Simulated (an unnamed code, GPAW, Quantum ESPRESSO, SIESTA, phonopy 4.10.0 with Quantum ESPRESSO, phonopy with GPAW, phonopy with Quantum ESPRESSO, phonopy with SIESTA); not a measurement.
**ZrSnSe3 (Pm-3m): modes at Γ in several programs**

Wanted: relaxed cell and Γ modes of ZrSnSe3 (Pm-3m), from more than one program.

Main program and level: Quantum ESPRESSO 7.5; DFT LDA, plane waves, GBRV ultrasoft pseudopotentials (first level).

The structure was built from a prototype and need not be the compound's stable phase.

## (1) The structure

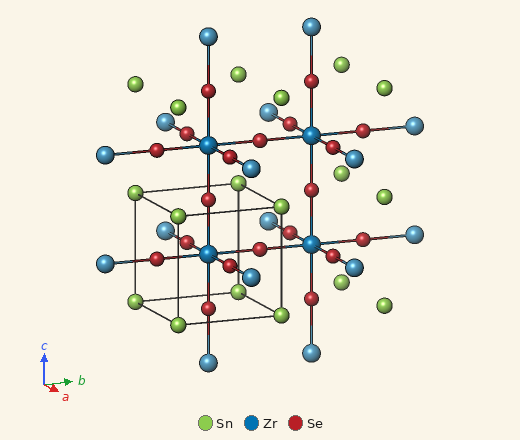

Start, viewed slightly off an axis; tin green, zirconium blue, selenium red. 1×2×2 cells are drawn. Some periodic images of atoms are drawn too.

## (2) A probe with smearing

A cheap run with smearing and empty bands tells whether the crystal has a gap, which sets the smearing width and the k meshes later on.

This step: DFT PBEsol, scalar-relativistic, plane waves, PAW; PAW set soft_1 (unnamed code).

Input file input.yaml:

```yaml
crystal:
  lattice:
    - [5.238, 0.0, 0.0]
    - [0.0, 5.238, 0.0]
    - [0.0, 0.0, 5.238]
  atoms:
    - { symbol: Sn, position: [0.0, 0.0, 0.0] }
    - { symbol: Zr, position: [0.5, 0.5, 0.5] }
    - { symbol: Se, position: [0.5, 0.5, 0.0] }
    - { symbol: Se, position: [0.5, 0.0, 0.5] }
    - { symbol: Se, position: [0.0, 0.5, 0.5] }
kpoints:
  mp_grid: { grid: [4, 4, 4] }
hamiltonian:
  xc: pbesol
  pseudopotentials: { kind: paw, paw: { folder: soft_1 }, xc_functional: pbe }
scf:
  occupations: { method: gaussian, width: 0.1 }
output:
  forces: true
  stress: true
  eigenvalues: true
```

Started as:

```sh
> dft run input.yaml --threads 4 --pin off --max-ram 9216MiB --backend cpu --events-out ev --progress --plain --runs-dir out
```

Numbers of over 12 decimals in the logs are rounded to 6 here.

The log of the run:

```text
Engine: dft, aarch64-unknown-linux-gnu
Pseudopotentials: kind: paw
Pseudopotential: Sn, paw, valence charge 14, recommended cutoff 420 eV (normal), soft_1/Sn.paw
Pseudopotential: Zr, paw, valence charge 12, recommended cutoff 420 eV (normal), soft_1/Zr.paw
Pseudopotential: Se, paw, valence charge 16, recommended cutoff 420 eV (normal), soft_1/Se.paw
Functional definition: PBEsol
  exchange = pbesol_x
  correlation = pbesol_c
Crystal: 5 atoms, lattice volume = 143.713 Å³
Basis set: ecut = 420 eV, 2801 PW (Γ), exchange–correlation on 72×72×72 points (8 copies of the dense FFT grid, shifted against one another)
Bands: 45, of which v1, the nominal top of the filled ones, is band 37 counted from 1 (36 counted from 0)
Symmetry: 48 space group operations
Space group: Pm-3m (ITA 221), of the structure as read, at distance tolerance 5.2e-5 Å
k-points: 10 of 64
[...]
--- Forces (eV/Å), atoms counted from 1 ---
  atom   1  Sn    -0.00000000     0.00000000    -0.00000000
  atom   2  Zr     0.00000000     0.00000000    -0.00000000
  atom   3  Se    -0.00000000    -0.00000000     0.00000000
  atom   4  Se    -0.00000000     0.00000000     0.00000000
  atom   5  Se     0.00000000     0.00000000    -0.00000000
  max |Σ_I F_I| component: 1.01e-29 eV/Å
--- Stress (GPa, compression-positive) ---
       -3.206264       0.000000       0.000000
        0.000000      -3.206264       0.000000
        0.000000       0.000000      -3.206264
  P = ⅓ Tr σ = -3.2063 GPa (-32.063 kbar)
--- Band table (eV; the first three rows and the last of 10) ---
  k-point 0: bands = [... 33 lower, 6.4334, 6.7614, 6.7614, 6.7614, 7.7805, 7.7805, 7.7805, 9.7370, ... 4 higher]
  k-point 1: bands = [... 33 lower, 5.9496, 6.1844, 6.7552, 6.7552, 7.8102, 8.7639, 8.8609, 8.8609, ... 4 higher]
  k-point 2: bands = [... 33 lower, 5.9693, 6.2303, 6.8810, 6.8810, 7.6954, 7.8408, 8.8527, 8.8527, ... 4 higher]
  k-point 9: bands = [... 33 lower, 3.7937, 7.6899, 7.6899, 7.6899, 8.9623, 8.9623, 8.9623, 11.4397, ... 4 higher]
[key lines of the parts left out:]
SCF converged after 9 iterations
Free energy (F): -26353.840376 eV
Fermi energy:    7.688907 eV
```

Elapsed: 1.1 s, on 4 threads of Arm Neoverse V2, shared host; peak memory 0.48 GiB.

Numbers from this step:

* pressure: -3.206 GPa
* volume per atom: 28.74 Å³
* gap on the k-mesh: 0 eV

No gap opens on this mesh, so smearing is kept; the start stands at -3.2 GPa.

## (3) Relaxing the cell, Quantum ESPRESSO LDA

A level has its own equilibrium cell, which is sought here; levels that aren't relaxed below take the first one's cell. Plane waves with GBRV ultrasoft potentials: the basis doesn't move with the atoms and converges with the cutoff.

This step: DFT LDA, plane waves, GBRV ultrasoft pseudopotentials (Quantum ESPRESSO 7.5).

Input file relax.py:

```python
import os
import numpy as np
from ase.io import read, write
from ase.calculators.espresso import Espresso, EspressoProfile
from ase.constraints import FixSymmetry
from ase.optimize import BFGS
from ase.filters import FrechetCellFilter

def calculator(label):
    return Espresso(profile=EspressoProfile(command='mpirun -n 4 pw.x -nk 4', pseudo_dir=os.path.abspath('pseudo')), directory=label,
                    pseudopotentials={'Sn': 'Sn.upf', 'Zr': 'Zr.upf', 'Se': 'Se.upf'}, kpts=(8, 8, 8),
                    input_data=dict(ecutwfc=54.0, ecutrho=324.0, occupations='smearing', smearing='fd', degauss=0.00735, conv_thr=1e-10,
                                    mixing_beta=0.7, electron_maxstep=200, tprnfor=True, tstress=True, disk_io='none'))

atoms = read('POSCAR')
atoms.set_constraint(FixSymmetry(atoms, symprec=1e-3))
atoms.calc = calculator('relax')
opt = BFGS(FrechetCellFilter(atoms), trajectory='relax.traj')
if not opt.run(fmax=0.002, steps=80):
    raise RuntimeError('relaxation not converged')
print('cell', atoms.cell.cellpar().round(4), 'volume per atom', round(atoms.get_volume() / len(atoms), 4))
```

Input file POSCAR:

```
Sn Zr Se
 1.0000000000000000
     5.2380000000000004    0.0000000000000000    0.0000000000000000
     0.0000000000000000    5.2380000000000004    0.0000000000000000
     0.0000000000000000    0.0000000000000000    5.2380000000000004
 Sn  Zr  Se 
   1   1   3
Direct
  0.0000000000000000  0.0000000000000000  0.0000000000000000
  0.5000000000000000  0.5000000000000000  0.5000000000000000
  0.5000000000000000  0.5000000000000000  0.0000000000000000
  0.5000000000000000  0.0000000000000000  0.5000000000000000
  0.0000000000000000  0.5000000000000000  0.5000000000000000
```

Started as:

```sh
> python relax.py
```

The log of the run:

```text
[clock times left out]
Step          Energy          fmax
BFGS:    0    -5278.383794        0.893548
BFGS:    1    -5278.414594        0.815758
BFGS:    2    -5278.544633        0.086255
BFGS:    3    -5278.548507        0.007282
BFGS:    4    -5278.548360        0.000438
cell [ 5.0986  5.0986  5.0986 90.     90.     90.    ] volume per atom 26.5091
```

Step by step:

| step | energy less that of the first step (eV) | volume (Å³) |
| --- | --- | --- |
| 1 | 0.0000 | 143.71 |
| 2 | -0.0308 | 142.62 |
| 3 | -0.1608 | 131.61 |
| 4 | -0.1647 | 132.62 |
| 5 | -0.1646 | 132.55 |

| conventional cell, symmetrised | before | after | change |
| --- | --- | --- | --- |
| a (Å) | 5.238 | 5.099 | -2.7 % |
| b (Å) | 5.238 | 5.099 | -2.7 % |
| c (Å) | 5.238 | 5.099 | -2.7 % |
| volume (Å³/atom) | 28.74 | 26.51 | -7.8 % |

Final coordinates:

```
Sn Zr Se
1.0
     5.09865    0.00000    0.00000
     0.00000    5.09865    0.00000
     0.00000    0.00000    5.09865
Sn Zr Se
1 1 3
Direct
  0.00000 0.00000 0.00000
  0.50000 0.50000 0.50000
  0.50000 0.50000 0.00000
  0.50000 0.00000 0.50000
  0.00000 0.50000 0.50000
```

Numbers from this step:

```yaml
volume_per_atom: 26.51 Å³
```

The cutoff is raised for this step, since the stress converges more slowly than the forces and a low one would shrink the cell.

## (4) Displaced cells, Quantum ESPRESSO LDA (own cell)

At the zone centre all cells move alike, so single atoms of the unit cell are moved, by 0.03 Å along the few directions that symmetry leaves unlike.

Input file forces.py:

```python
import os
import numpy as np
from ase.io import read, write
from ase.calculators.espresso import Espresso, EspressoProfile
from glob import glob

def calculator(label):
    return Espresso(profile=EspressoProfile(command='mpirun -n 4 pw.x -nk 4', pseudo_dir=os.path.abspath('pseudo')), directory=label,
                    pseudopotentials={'Sn': 'Sn.upf', 'Zr': 'Zr.upf', 'Se': 'Se.upf'}, kpts=(8, 8, 8),
                    input_data=dict(ecutwfc=40.0, ecutrho=240.0, occupations='smearing', smearing='fd', degauss=0.00735, conv_thr=1e-10,
                                    mixing_beta=0.7, electron_maxstep=200, tprnfor=True, tstress=False, disk_io='none'))

forces = []
for name in sorted(glob('POSCAR-*')):
    atoms = read(name, format='vasp')
    atoms.calc = calculator(name.replace('POSCAR', 'disp'))
    forces.append(atoms.get_forces())
    print(name, 'energy', round(atoms.get_potential_energy(), 6), 'eV  largest force', round(float(abs(forces[-1]).max()), 5), 'eV/A', flush=True)
np.save('forces.npy', np.array(forces))
```

Input file POSCAR:

```
Sn Zr Se
 1.0000000000000000
     5.0986458000000026    0.0000000000000000    0.0000000000000000
     0.0000000000000000    5.0986458000000026    0.0000000000000000
     0.0000000000000000    0.0000000000000000    5.0986458000000026
 Sn  Zr  Se 
   1   1   3
Direct
  0.0000000000000000  0.0000000000000000  0.0000000000000000
  0.5000000000000000  0.5000000000000000  0.5000000000000000
  0.5000000000000000  0.5000000000000000  0.0000000000000000
  0.5000000000000000  0.0000000000000000  0.5000000000000000
  0.0000000000000000  0.5000000000000000  0.5000000000000000
```

Input file displace.py:

```python
import phonopy
from phonopy.interface.calculator import read_crystal_structure, write_supercells_with_displacements

cell, info = read_crystal_structure('POSCAR', interface_mode='vasp')
ph = phonopy.Phonopy(cell, supercell_matrix=[1, 1, 1], primitive_matrix='P')
ph.generate_displacements(distance=0.03)
write_supercells_with_displacements('vasp', ph.supercell, ph.supercells_with_displacements)
ph.save('phonopy_disp.yaml')
print(len(ph.supercells_with_displacements), 'displaced supercells of', len(ph.supercell), 'atoms')
```

Started as:

```sh
> python displace.py
> python forces.py
```

The log of the run:

```text
POSCAR-001 energy -5278.420782 eV  largest force 0.09394 eV/A
POSCAR-002 energy -5278.417122 eV  largest force 0.27914 eV/A
POSCAR-003 energy -5278.416484 eV  largest force 0.29763 eV/A
```

The largest force components lie between 0.094 and 0.30 eV/Å. The forces are taken at 40 Ry, well under the cutoff of the relaxation, so they carry a larger basis error.

## (5) From forces to phonons, Quantum ESPRESSO LDA (own cell)

Forces over shifts give the constants, symmetry fills in the rest, and the drift of the forces is removed so that the acoustic modes vanish at Γ.

Input file phonons.py:

```python
import numpy as np
import phonopy

ph = phonopy.load('phonopy_disp.yaml', produce_fc=False, is_nac=False)
f = np.load('forces.npy')
ph.forces = f - f.mean(axis=1, keepdims=True)
ph.produce_force_constants()
ph.symmetrize_force_constants()
ph.run_qpoints([[0, 0, 0]])
print('THz', np.round(ph.qpoints.frequencies[0], 3))
ph.set_irreps([0, 0, 0], degeneracy_tolerance=0.05)
ph.show_irreps()
```

Started as:

```sh
> python phonons.py
```

The log of the run:

```text
THz [-3.308 -3.308 -3.308 -2.577 -2.577 -2.577 -1.89  -1.89  -1.89   0.
  0.     0.     7.873  7.873  7.873]

-------------------------------
  Irreducible representations
-------------------------------
q-point: [0. 0. 0.]
Point group: m-3m
Point group at q-point: m-3m

Original rotation matrices:

     1         2         3         4         5         6
 --------  --------  --------  --------  --------  --------
  1  0  0  -1  0  0   0 -1  0   0  1  0  -1  0  0   1  0  0
  0  1  0   0 -1  0   1  0  0  -1  0  0   0 -1  0   0  1  0
  0  0  1   0  0 -1   0  0  1   0  0 -1   0  0  1   0  0 -1

     7         8         9        10        11        12
 --------  --------  --------  --------  --------  --------
  0  1  0   0 -1  0   1  0  0  -1  0  0   0 -1  0   0  1  0
 -1  0  0   1  0  0   0 -1  0   0  1  0  -1  0  0   1  0  0
  0  0  1   0  0 -1   0  0 -1   0  0  1   0  0 -1   0  0  1

    13        14        15        16        17        18
 --------  --------  --------  --------  --------  --------
 -1  0  0   1  0  0   0  1  0   0 -1  0   0  0  1   0  0 -1
  0  1  0   0 -1  0   1  0  0  -1  0  0   1  0  0  -1  0  0
  0  0 -1   0  0  1   0  0 -1   0  0  1   0  1  0   0 -1  0

    19        20        21        22        23        24
 --------  --------  --------  --------  --------  --------
  0  0  1   0  0 -1   0  0  1   0  0 -1   0  0  1   0  0 -1
  0 -1  0   0  1  0  -1  0  0   1  0  0   0  1  0   0 -1  0
  1  0  0  -1  0  0   0 -1  0   0  1  0  -1  0  0   1  0  0

    25        26        27        28        29        30
 --------  --------  --------  --------  --------  --------
  0  0 -1   0  0  1   0  0 -1   0  0  1   0  0 -1   0  0  1
  1  0  0  -1  0  0   0 -1  0   0  1  0  -1  0  0   1  0  0
  0 -1  0   0  1  0  -1  0  0   1  0  0   0  1  0   0 -1  0

    31        32        33        34        35        36
 --------  --------  --------  --------  --------  --------
  0  0 -1   0  0  1   0  1  0   0 -1  0   1  0  0  -1  0  0
[...]
37        38        39        40        41        42
 --------  --------  --------  --------  --------  --------
[...]
43        44        45        46        47        48
 --------  --------  --------  --------  --------  --------
[...]
Transformation matrix:

 1.000  0.000  0.000
 0.000  1.000  0.000
 0.000  0.000  1.000

Rotation matrices after transformation matrix:

     E         i        C4        S4       C4^2       sgh
 --------  --------  --------  --------  --------  --------
[...]
C4        S4       C4^2       sgh       C2        sgd
 --------  --------  --------  --------  --------  --------
[...]
C4^2       sgh       C2        sgd       C3        S6
 --------  --------  --------  --------  --------  --------
[...]
C2        sgd       C3        S6        C4        S4
 --------  --------  --------  --------  --------  --------
[...]
C3        S6        C2        sgd       C3        S6
 --------  --------  --------  --------  --------  --------
[...]
C4        S4        C3        S6        C4        S4
 --------  --------  --------  --------  --------  --------
[...]
0  1  0   0 -1  0   0  0  1   0  0 -1   0  0  1   0  0 -1
  1  0  0  -1  0  0   1  0  0  -1  0  0   0 -1  0   0  1  0

    C3        S6        C2        sgd       C3        S6
 --------  --------  --------  --------  --------  --------
  0 -1  0   0  1  0  -1  0  0   1  0  0   0 -1  0   0  1  0
  0  0  1   0  0 -1   0  0  1   0  0 -1   0  0 -1   0  0  1
 -1  0  0   1  0  0   0  1  0   0 -1  0   1  0  0  -1  0  0

    C2        sgd       C3        S6        C4        S4
 --------  --------  --------  --------  --------  --------
 -1  0  0   1  0  0   0  1  0   0 -1  0   1  0  0  -1  0  0
  0  0 -1   0  0  1   0  0 -1   0  0  1   0  0 -1   0  0  1
  0 -1  0   0  1  0  -1  0  0   1  0  0   0  1  0   0 -1  0

Character table:

  1 (  -3.308): T1u
    ( 3,   0.0) ( 3, 180.0) ( 1,   0.0) ( 1, 180.0) ( 1, 180.0) ( 1,   0.0)
    ( 1,   0.0) ( 1, 180.0) ( 1, 180.0) ( 1,   0.0) ( 1, 180.0) ( 1,   0.0)
    ( 1, 180.0) ( 1,   0.0) ( 1, 180.0) ( 1,   0.0) ( 0,   0.0) ( 0,   0.0)
    ( 1, 180.0) ( 1,   0.0) ( 0,   0.0) ( 0,   0.0) ( 1,   0.0) ( 1, 180.0)
    ( 0,   0.0) ( 0,   0.0) ( 1, 180.0) ( 1,   0.0) ( 0,   0.0) ( 0,   0.0)
    ( 1,   0.0) ( 1, 180.0) ( 0,   0.0) ( 0,   0.0) ( 1,   0.0) ( 1, 180.0)
    ( 0,   0.0) ( 0,   0.0) ( 1, 180.0) ( 1,   0.0) ( 0,   0.0) ( 0,   0.0)
    ( 1, 180.0) ( 1,   0.0) ( 0,   0.0) ( 0,   0.0) ( 1,   0.0) ( 1, 180.0)

  4 (  -2.577): T2u
    ( 3,   0.0) ( 3, 180.0) ( 1, 180.0) ( 1,   0.0) ( 1, 180.0) ( 1,   0.0)
    ( 1, 180.0) ( 1,   0.0) ( 1, 180.0) ( 1,   0.0) ( 1,   0.0) ( 1, 180.0)
    ( 1, 180.0) ( 1,   0.0) ( 1,   0.0) ( 1, 180.0) ( 0,   0.0) ( 0,   0.0)
    ( 1,   0.0) ( 1, 180.0) ( 0,   0.0) ( 0,   0.0) ( 1, 180.0) ( 1,   0.0)
    ( 0,   0.0) ( 0,   0.0) ( 1,   0.0) ( 1, 180.0) ( 0,   0.0) ( 0,   0.0)
    ( 1, 180.0) ( 1,   0.0) ( 0,   0.0) ( 0,   0.0) ( 1, 180.0) ( 1,   0.0)
    ( 0,   0.0) ( 0,   0.0) ( 1,   0.0) ( 1, 180.0) ( 0,   0.0) ( 0,   0.0)
    ( 1,   0.0) ( 1, 180.0) ( 0,   0.0) ( 0,   0.0) ( 1, 180.0) ( 1,   0.0)

  7 (  -1.890): T1u
[...]
10 (  -0.000): T1u
[...]
13 (   7.873): T1u
    ( 3,   0.0) ( 3, 180.0) ( 1,   0.0) ( 1, 180.0) ( 1, 180.0) ( 1,   0.0)
    ( 1,   0.0) ( 1, 180.0) ( 1, 180.0) ( 1,   0.0) ( 1, 180.0) ( 1,   0.0)
    ( 1, 180.0) ( 1,   0.0) ( 1, 180.0) ( 1,   0.0) ( 0,   0.0) ( 0,   0.0)
    ( 1, 180.0) ( 1,   0.0) ( 0,   0.0) ( 0,   0.0) ( 1,   0.0) ( 1, 180.0)
    ( 0,   0.0) ( 0,   0.0) ( 1, 180.0) ( 1,   0.0) ( 0,   0.0) ( 0,   0.0)
    ( 1,   0.0) ( 1, 180.0) ( 0,   0.0) ( 0,   0.0) ( 1,   0.0) ( 1, 180.0)
    ( 0,   0.0) ( 0,   0.0) ( 1, 180.0) ( 1,   0.0) ( 0,   0.0) ( 0,   0.0)
    ( 1, 180.0) ( 1,   0.0) ( 0,   0.0) ( 0,   0.0) ( 1,   0.0) ( 1, 180.0)
```

Numbers from this step:

* highest optical zone-centre mode (no LO-TO term): 262.6 cm⁻¹
* lowest optical zone-centre mode: -110.3 cm⁻¹

No LO-TO term; unit eigenvectors of the mass-weighted matrix. The modes at Γ (shares of kinetic energy by element, %) (negative means imaginary):

| mode | frequency (cm⁻¹) | symmetry | Sn % | Zr % | Se % |
| --- | --- | --- | --- | --- | --- |
| 1 | -110.3 | T1u | 52 | 2 | 46 |
| 2 | -110.3 | T1u | 52 | 2 | 46 |
| 3 | -110.3 | T1u | 52 | 2 | 46 |
| 4 | -86.0 | T2u | 0 | 0 | 100 |
| 5 | -86.0 | T2u | 0 | 0 | 100 |
| 6 | -86.0 | T2u | 0 | 0 | 100 |
| 7 | -63.0 | T1u | 21 | 53 | 26 |
| 8 | -63.0 | T1u | 21 | 53 | 26 |
| 9 | -63.0 | T1u | 21 | 53 | 26 |
| 10 | 0.0 | T1u | 27 | 20 | 53 |
| 11 | 0.0 | T1u | 27 | 20 | 53 |
| 12 | 0.0 | T1u | 27 | 20 | 53 |
| 13 | 262.6 | T1u | 0 | 25 | 75 |
| 14 | 262.6 | T1u | 0 | 25 | 75 |
| 15 | 262.6 | T1u | 0 | 25 | 75 |

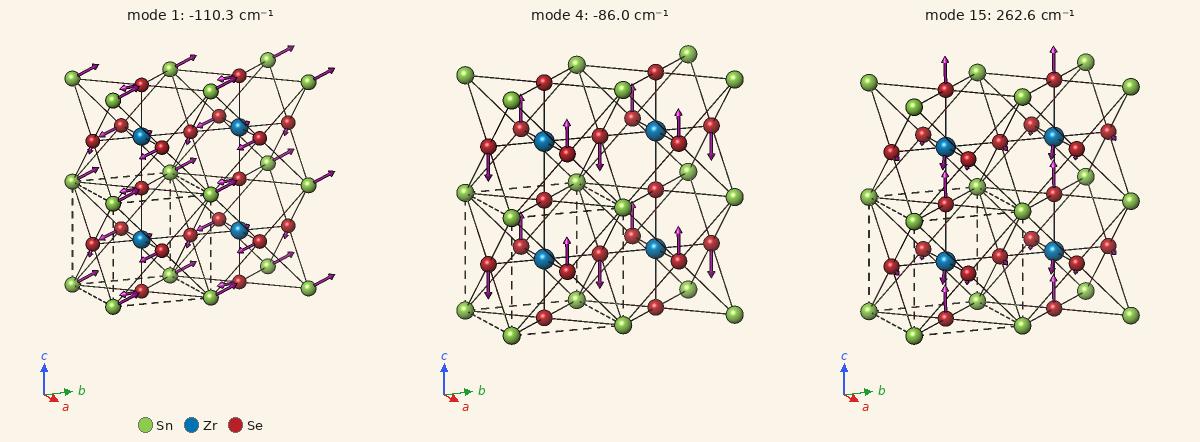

Displacement patterns of modes 1, 4 and 15 at Γ; arrows are exaggerated. 1×2×2 cells are drawn. Some periodic images of atoms are drawn too.

The lowest optical mode at Γ is imaginary, 110i cm⁻¹.

## (6) The level's own cell, GPAW LDA

A level has its own equilibrium cell, which is sought here; levels that aren't relaxed below take the first one's cell. Plane waves don't move with the atoms and converge with the cutoff; the PAW setups add fixed atomic parts.

This step: DFT LDA, scalar-relativistic, plane waves, GPAW PAW setups (GPAW 26.7.0).

Input file relax.py:

```python
import os
import numpy as np
from ase.io import read, write
from gpaw import GPAW, PW, FermiDirac
from ase.constraints import FixSymmetry
from ase.optimize import BFGS
from ase.filters import FrechetCellFilter

def calculator(label):
    return GPAW(mode=PW(650), xc='LDA', kpts={'size': (8, 8, 8), 'gamma': True}, occupations=FermiDirac(0.1),
                convergence={'forces': 1e-4, 'density': 1e-7}, maxiter=200, txt=label + '.txt')

atoms = read('POSCAR')
atoms.set_constraint(FixSymmetry(atoms, symprec=1e-3))
atoms.calc = calculator('relax')
opt = BFGS(FrechetCellFilter(atoms), trajectory='relax.traj')
if not opt.run(fmax=0.002, steps=80):
    raise RuntimeError('relaxation not converged')
print('cell', atoms.cell.cellpar().round(4), 'volume per atom', round(atoms.get_volume() / len(atoms), 4))
```

POSCAR is that of step 4.

Started as:

```sh
> mpirun -n 4 gpaw python relax.py
```

The log of the run:

```text
[clock times left out]
Step          Energy          fmax
BFGS:    0      -28.199512        0.007994
BFGS:    1      -28.199520        0.007180
BFGS:    2      -28.199535        0.000044
cell [ 5.0998  5.0998  5.0998 90.     90.     90.    ] volume per atom 26.5269
cell [ 5.0998  5.0998  5.0998 90.     90.     90.    ] volume per atom 26.5269
cell [ 5.0998  5.0998  5.0998 90.     90.     90.    ] volume per atom 26.5269
cell [ 5.0998  5.0998  5.0998 90.     90.     90.    ] volume per atom 26.5269
```

Little changed from the start: no atom moved by 0.005 Å and no cell edge by 0.1 %.

Worked out from the results:

```
volume per atom : 26.53 Å³
```

Its volume is 0.1 % above that of the first level. The cutoff is raised for this step, since the stress converges more slowly than the forces and a low one would shrink the cell.

## (7) Forces on displaced atoms, GPAW LDA (own cell)

Input file forces.py:

```python
import os
import numpy as np
from ase.io import read, write
from gpaw import GPAW, PW, FermiDirac
from glob import glob
from ase.parallel import parprint, world

def calculator(label):
    return GPAW(mode=PW(600), xc='LDA', kpts={'size': (8, 8, 8), 'gamma': True}, occupations=FermiDirac(0.1),
                convergence={'forces': 1e-4, 'density': 1e-7}, maxiter=200, txt=label + '.txt')

forces = []
for name in sorted(glob('POSCAR-*')):
    atoms = read(name, format='vasp')
    atoms.calc = calculator(name.replace('POSCAR', 'disp'))
    forces.append(atoms.get_forces())
    parprint(name, 'energy', round(atoms.get_potential_energy(), 6), 'eV  largest force', round(float(abs(forces[-1]).max()), 5), 'eV/A', flush=True)
if world.rank == 0:
    np.save('forces.npy', np.array(forces))
```

Input file POSCAR:

```
Sn Zr Se
 1.0000000000000000
     5.0997891999999991    0.0000000000000000    0.0000000000000000
     0.0000000000000000    5.0997891999999991    0.0000000000000000
     0.0000000000000000    0.0000000000000000    5.0997891999999991
 Sn  Zr  Se 
   1   1   3
Direct
  0.0000000000000000  0.0000000000000000  0.0000000000000000
  0.5000000000000000  0.5000000000000000  0.5000000000000000
  0.5000000000000000  0.5000000000000000  0.0000000000000000
  0.5000000000000000  0.0000000000000000  0.5000000000000000
  0.0000000000000000  0.5000000000000000  0.5000000000000000
```

displace.py is that of step 4.

Started as:

```sh
> python displace.py
> mpirun -n 4 gpaw python forces.py
```

The log of the run:

```text
POSCAR-001 energy -28.171099 eV  largest force 0.09443 eV/A
POSCAR-002 energy -28.167713 eV  largest force 0.26438 eV/A
POSCAR-003 energy -28.166957 eV  largest force 0.28737 eV/A
```

Numbers from this step:

```yaml
net_force_left_over_by_displaced_cell: 0, 0, 0 eV/Å
```

The largest force components lie between 0.094 and 0.29 eV/Å.

(Part 1 of 3 ends here.)

[Host names and launcher messages were left out of these logs when they were recorded.]

[Logs are printed without paths, hosts, clocks, repeated set-up lines and the standing remarks that a program may print on its own settings, such as how far it seeks lower states.]

[Hosts, paths, dates, database ids (printed as entryN), source tags and the programs' standing remarks are cut or masked in the printed files.]
